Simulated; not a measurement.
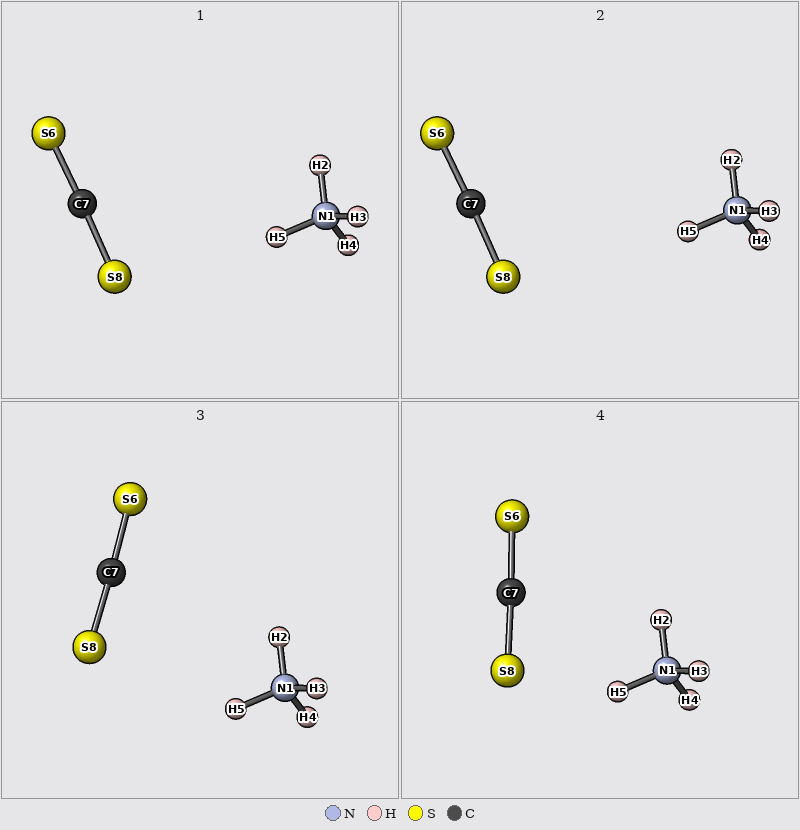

The pair H₄N···CS₂, charge +1. The turn is about an axis along (−0.92, 0.40, 0.00) in the frame of the relaxed pair, normal to the line between the partners. First axis: distance H5···S8. Second axis: turn of S6, C7, S8 about H5. The scan uses a 15 × 15 grid. Points are written as (first, second). Energies are in eV, from the lowest grid point. Method: RKS PBE0-D4/def2-SVPD.

The numbered pictures are structures from this grid.

### Which is the most stable, and how do the others follow?

4, at (2.147 Å, 38.6°): 0.11 eV; 3, at (3.034 Å, 51.4°): 0.19 eV; 1, at (3.246 Å, 12.9°): 0.25 eV; 2, at (3.701 Å, 12.9°): 0.33 eV.

The map, with the structures marked:

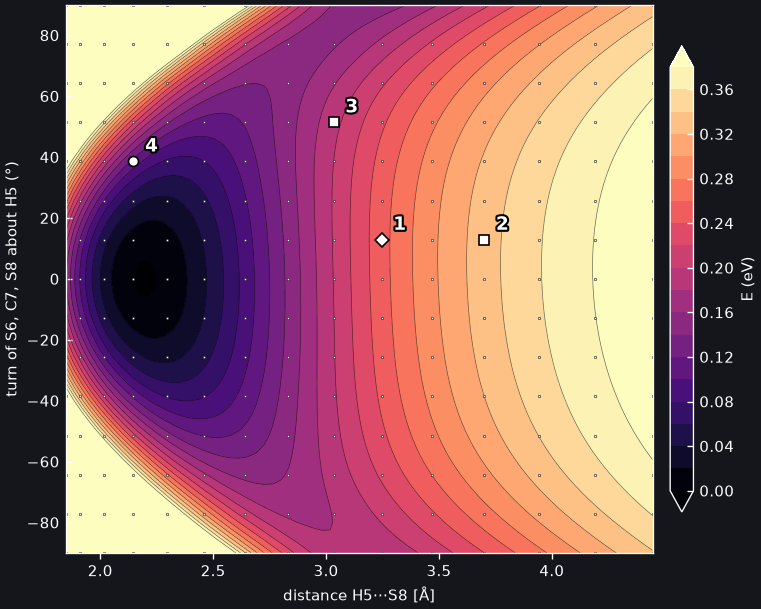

The picture shows filled contours, dots at the grid points, one colour for all values above the top of the scale. Between grid points the surface is interpolated.

Timing: the run behind this (8 atoms in its input) needed 36 min on one thread of Arm Neoverse N1. Launch command: `dft run input.yaml --threads 1 --pin off --max-ram 2560MiB --backend cpu --events-out ev --progress --plain --runs-dir out`. The host was shared with other jobs. The program was a development build.
